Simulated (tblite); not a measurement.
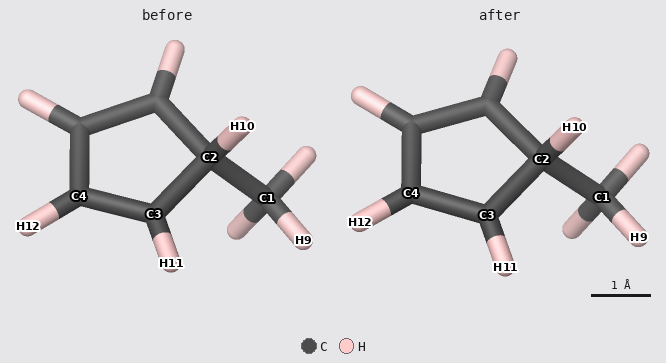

The structure of C$_{6}$H$_{8}$ (charge +1, multiplicity 2) before (left) and after (right) a relaxation, at one scale.

A stick model, seen at a tilt.

Theory: GFN2-xTB geometry optimisation, gas phase (tblite 0.8.0). 

What changed between the two?

Answer. An H atom moves most after the best rigid fit: 0.17 Å. Largest moves by element: H 0.17 Å, C 0.08 Å. Among the contacts that change: C–C 1.435 → 1.386 Å, C–C 1.519 → 1.488 Å, C–C 1.356 → 1.386 Å, C–C 1.420 → 1.408 Å. Bond angles that change, for instance: C–C–C 105.4° → 110.0°, C–C–H 127.1° → 123.7°, C–C–C 111.7° → 109.0°. The energy falls by 3.67 kcal/mol in 54 geometry steps. Cost: 0.18 s on 1 thread of Arm Neoverse V2, with other jobs on the host.
